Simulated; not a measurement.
# Se on Cu(111): the work function

The potential energy of an electron, averaged over planes parallel to the surface, for a clean slab of Cu(111) and one with Se on its upper face (PBE). Zero is each slab's Fermi level.

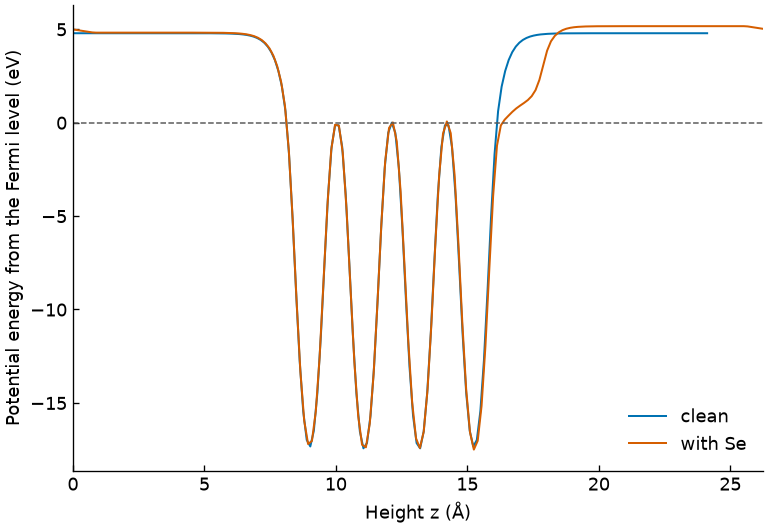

There is one Se atom to 22.6 Å² of surface. Se raises the work function of the covered face from 4.79 to 5.16 eV; the bare lower face of the same slab stays at 4.82 eV. A rise means that the layer carries a dipole with its negative end outwards, of 0.05 e Å for each adsorbate. The slopes at the cell's edges are the counter-step of the dipole correction.

Unless a measurement is named, the values are calculated.

Wall times of the underlying runs (PBE, cutoff 420 eV), all on 4 threads of Intel Xeon Platinum 8581C at 2.10GHz (Emerald Rapids), shared host:

| run | formula | atoms | k-mesh | wall time |
| --- | --- | --- | --- | --- |
| relaxation of atoms | Cu | 4 | 12×12×1 | 2.5 s |
| relaxation of atoms and DOS | Cu16Se | 17 | 6×6×1 | 71 s |
